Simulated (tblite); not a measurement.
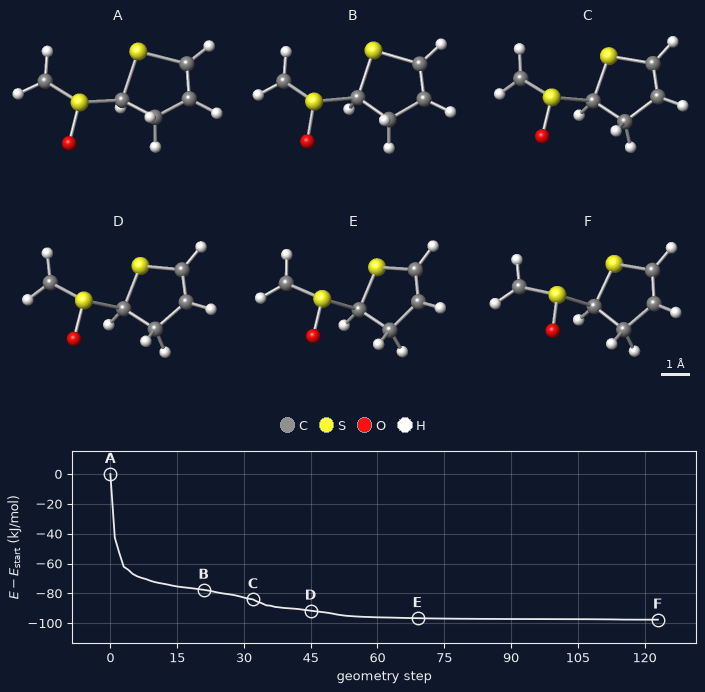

Frames of a relaxation of C₅H₇OS₂ (multiplicity 2), marked on the history of the run. A ball-and-stick model, seen at a tilt.

The calculation used GFN2-xTB geometry optimisation, gas phase (tblite 0.8.0). 

### What happens along the run?

After 123 geometry steps the energy has fallen by 97.6 kJ/mol. The atom that moves furthest after the best rigid fit is an H atom (1.10 Å). Largest moves by element: H 1.10 Å, O 1.06 Å, S 1.06 Å, C 0.48 Å. Some distances before and after: C–S 1.772 → 2.010 Å, O–S 1.535 → 1.464 Å, C–S 1.849 → 1.784 Å, C–S 1.814 → 1.754 Å. Among the angles between lasting bonds that change: C–C–S 97.2° → 109.2°, S–C–C 115.8° → 105.3°, C–S–C 109.2° → 99.5°. From step 0 to 21: an S atom moves most (0.34 Å), energy −77.6 kJ/mol. From step 21 to 32: an H atom moves most (0.55 Å), energy −6.36 kJ/mol. From step 32 to 45: an S atom moves most (0.22 Å), energy −7.60 kJ/mol. From step 45 to 69: an H atom moves most (0.40 Å), energy −5.03 kJ/mol. From step 69 to 123: the O atom moves most (0.35 Å), energy −1.00 kJ/mol.

Time and hardware: the GFN2-xTB geometry optimisation behind this (15 atoms in its input) needed 0.78 s (wall time) on one thread of Arm Neoverse V2, with a peak memory of 0.18 GiB. The host was shared, so the time is rough.
